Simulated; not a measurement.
# Single-point calculation, with input and output: CH3AlO

CH3AlO, computed with B3LYP/aug-pcseg-1, RKS, dispersion D3(BJ)-ATM.

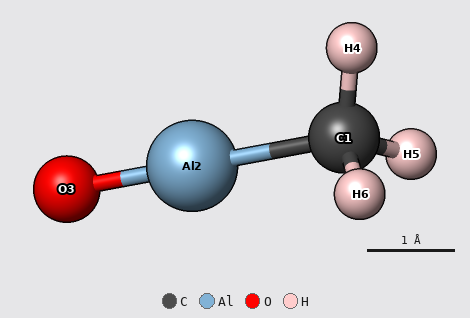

Figure 1. The input geometry (ball-and-stick view, seen at a tilt; atoms are numbered from 1 in the order of the input). Sticks mark near contacts. Bond lengths as drawn: Al–C 1.93 Å, Al–O 1.60 Å and C–H 1.09 Å.

## Input file
```yaml
basis:
  gaussian: {orbitals: aug-pcseg-1.json}
crystal:
  periodic: [false, false, false]
  atoms:
    - {symbol: C, position_ang: [-0.412520, 0.498220, -0.315400]}
    - {symbol: Al, position_ang: [0.696680, -0.841380, 0.532500]}
    - {symbol: O, position_ang: [1.611680, -1.946280, 1.232100]}
    - {symbol: H, position_ang: [0.065180, 1.479120, -0.263900]}
    - {symbol: H, position_ang: [-1.383620, 0.560920, 0.180800]}
    - {symbol: H, position_ang: [-0.577420, 0.249420, -1.366100]}
hamiltonian: {xc: {name: B3LYP}, dispersion: d3bjatm}
```

Run as:
```bash
dft run in.yaml --threads 1 --pin off --max-ram 2610MiB --events-out events.jsonl --progress --plain --runs-dir runs
```

## Log
```
Functional definition: B3LYP
  name "B3LYP"
  parameter a0 = 0.2
  parameter ax = 0.72
  parameter ac = 0.81
  exchange = (1 - a0 - ax)*slater_x + ax*b88_x + a0*exact_x
  correlation = (1 - ac)*vwn_rpa_c + ac*lyp_c
866 factors; their error is unknown
mean field evaluation 1: about -9711.1357 eV, gradient 9.3e1 eV
mean field evaluation 2: about -9553.8160 eV, gradient 1.9e2 eV
mean field evaluation 4: about -9727.4299 eV, gradient 2.9e1 eV
mean field evaluation 8: about -9729.6683 eV, gradient 3.2e-1 eV
mean field evaluation 16: about -9729.7407 eV, gradient 1.0e-4 eV
mean field -9729.74067782 eV, -357.5613748549 hartree, gradient 1.5e-5 eV, S^2 0.000000; 0 other end points of the search recorded, 0 dependent functions left out
reference -9729.74096423 eV, -357.5613853801 hartree; 15, 15 occupied and 85, 85 virtual orbitals, 866 factors
Total energy: -9729.89763153 eV, -357.5671427973 hartree
```

## Key numbers

```json
{"quantity": "outcome", "value": "converged"}
{"quantity": "total energy", "value": "−357.567143 hartree"}
{"quantity": "SCF energy", "value": "−357.561385 hartree"}
{"quantity": "dispersion energy", "value": "−0.005757 hartree"}
{"quantity": "basis functions", "value": "100"}
{"quantity": "SCF solution under orbital rotations", "value": "stable"}
{"quantity": "hardware", "value": "1 thread of Intel Xeon @ 2.50GHz (Skylake/Cascade Lake), 189 GiB of memory available, shared host"}
{"quantity": "wall time", "value": "5.7 s"}
{"quantity": "peak memory", "value": "0.17 GiB"}
```
